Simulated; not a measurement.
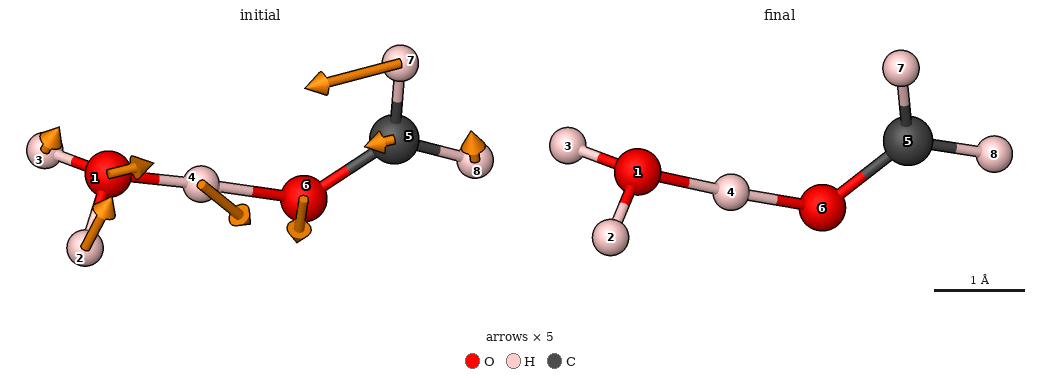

The structure of CH5O2 (charge +1) (coarse preliminary run) before (left) and after (right) a relaxation, at one scale. The orange arrows give the displacements, 5 times their true length.

A ball-and-stick model, seen at a tilt.

Computed with RKS PBE-D4/def2-SVP.

Input file:
```yaml
crystal:
  periodic: [false, false, false]
  atoms:
    - {symbol: O, position_ang: [0.208800, 0.030100, -1.694500]}
    - {symbol: H, position_ang: [-0.047400, 0.839600, -2.169300]}
    - {symbol: H, position_ang: [-0.131400, -0.745200, -2.175600]}
    - {symbol: H, position_ang: [-0.157600, 0.041700, -0.582700]}
    - {symbol: C, position_ang: [0.045500, -0.043000, 1.665200]}
    - {symbol: O, position_ang: [-0.607800, 0.069900, 0.651200]}
    - {symbol: H, position_ang: [1.132100, -0.191000, 1.660700]}
    - {symbol: H, position_ang: [-0.442200, -0.002000, 2.645000]}
basis:
  gaussian: {orbitals: def2-SVP}
total_charge: 1
hamiltonian: {xc: pbe, dispersion: d4}
relax: {f_tol: 0.03, max_steps: 250}
```

Command:
```bash
dft run in.yaml --threads 2 --pin off --events-out ev --progress --plain --max-ram 5222MiB
```

### What changed between the two?

The atom that moves furthest after the best rigid fit is H7 (0.24 Å). Largest moves by element: H 0.24 Å, O 0.15 Å, C 0.07 Å. Near-neighbour distances that change, for instance: H4–O6 1.314 → 1.187 Å, O1–H4 1.171 → 1.246 Å, C5–O6 1.212 → 1.237 Å, C5–H7 1.097 → 1.116 Å. Bond angles that change, for instance: H2–O1–H4 111.9° → 115.6°, H7–C5–H8 116.7° → 119.6°. Over 6 accepted moves (7 points after the start) the energy falls by 1.96 kcal/mol. Largest force component: 1.8 eV/Å at the start, 0.013 eV/Å at the end. The line search rejected the trial step at point 2 of the run. The run took 6.5 s on 2 threads of Arm Neoverse V1, on a shared host.
